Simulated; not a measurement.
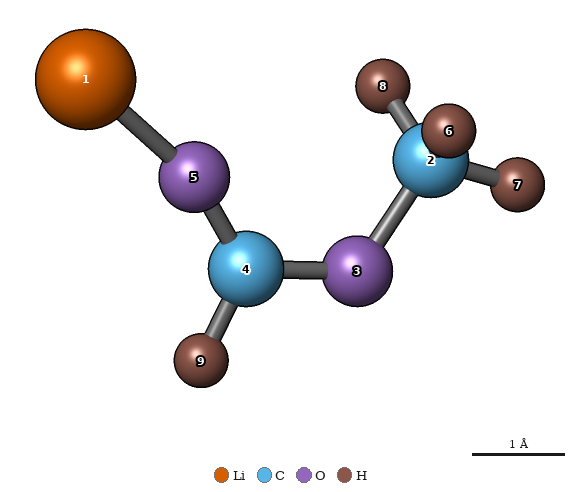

C$_{2}$H$_{4}$LiO$_{2}$ (charge +1), before the relaxation. Style: ball-and-stick. Shown at a tilt.

The calculation used RKS PBE0-D4/def2-TZVP.

Input
```yaml
crystal:
  periodic: [false, false, false]
  atoms:
    - {symbol: Li, position_ang: [-0.654816, 0.404069, -2.993689]}
    - {symbol: C, position_ang: [1.017360, -0.291423, 0.803269]}
    - {symbol: O, position_ang: [-0.396486, 0.002277, 0.968367]}
    - {symbol: C, position_ang: [-1.128638, 0.251804, -0.075148]}
    - {symbol: O, position_ang: [-0.723824, 0.265915, -1.249536]}
    - {symbol: H, position_ang: [1.538422, 0.596602, 0.395435]}
    - {symbol: H, position_ang: [1.387143, -0.525122, 1.815907]}
    - {symbol: H, position_ang: [1.147143, -1.160226, 0.129256]}
    - {symbol: H, position_ang: [-2.186405, 0.456204, 0.206240]}
basis:
  gaussian: {orbitals: def2-TZVP}
total_charge: 1
hamiltonian: {xc: pbe0, dispersion: d4}
relax: {f_tol: 0.005, max_steps: 200}
```

Launched with:
```bash
dft run in.yaml --threads 4 --pin off --events-out ev --progress --plain --max-ram 9574MiB
```

> Predict the outcome.

The atom that moves furthest after the best rigid fit is H6 (0.063 Å). Largest moves by element: H 0.063 Å, Li 0.042 Å, O 0.036 Å, C 0.020 Å. Near-neighbour distances that change, for instance: C2–H6 1.107 → 1.089 Å, C2–H7 1.103 → 1.085 Å, C4–O5 1.242 → 1.226 Å, O3–C4 1.299 → 1.283 Å. The energy falls by 4.38 kJ/mol in 8 accepted moves (10 points after the start). The largest force component goes from 1.3 to 0.0022 eV/Å. The line search rejected the trial steps at points 4, 8 of the run, counted from 0.

Step by step:

| step | E − E(0), kJ/mol | largest force component, eV/Å | note |
| --- | --- | --- | --- |
| 0 | 0.00 | 1.2517 |  |
| 1 | -4.05 | 0.2337 |  |
| 2 | -4.34 | 0.0470 |  |
| 3 | -4.34 | 0.0466 |  |
| 4 | -4.32 | 0.1113 | rejected |
| 5 | -4.35 | 0.0135 |  |
| 6 | -4.37 | 0.0110 |  |
| 7 | -4.37 | 0.0107 |  |
| 8 | -4.31 | 0.2704 | rejected |
| 9 | -4.37 | 0.0019 |  |
| 10 | -4.38 | 0.0022 |  |

The structure at the end:

```xyz
9

Li   -0.6614    0.4368   -2.9689
C     1.0074   -0.2940    0.7962
O    -0.3987   -0.0120    0.9646
C    -1.1106    0.2436   -0.0720
O    -0.6966    0.2722   -1.2261
H     1.5028    0.5680    0.3516
H     1.3810   -0.4783    1.7982
H     1.1317   -1.1758    0.1693
H    -2.1557    0.4395    0.1873
```

After the run, drawn alike:

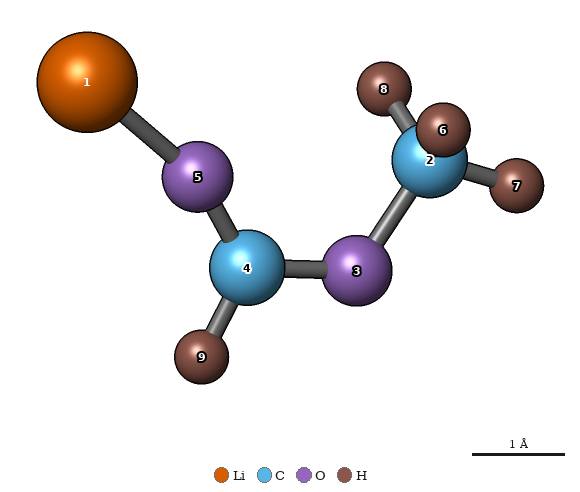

A run of the PBE0-D4/def2-TZVP relaxation behind this (9 atoms in its input) needed 12 s of wall time on 4 threads of Intel Xeon 6975P-C. The host was shared, so the time is rough. The program was a development build.
